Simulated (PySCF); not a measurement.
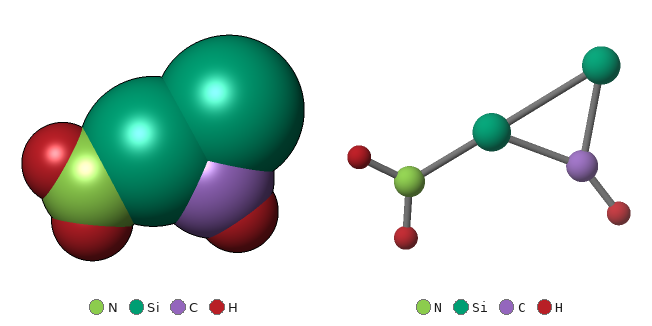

Both panels show the same species.

The geometry was computed by an optimisation with PBE0-D4/def2-TZVP. No frequency run is at hand to confirm it as a minimum.

**Count the atoms of each element.**

CH₃NSi₂, 7 atoms: 1 carbon, 3 hydrogen, 1 nitrogen and 2 silicon.

**Which point group does it belong to?**

Cs.

**How many bonds of each kind are drawn?**

2 C–Si, 2 N–H, 1 N–Si, 1 C–H, 1 Si–Si. Sticks follow a distance rule.

**How many atoms are distinct by symmetry?**

7: 1 N, 1 Si, 1 C, 1 Si, 1 H, 1 H, 1 H.

Timing: the PBE0-D4/def2-TZVP run behind this (7 atoms in its input) took 82 s of wall time on 2 threads of virtual AMD Turin. The host was shared with other jobs, which can slow a run.
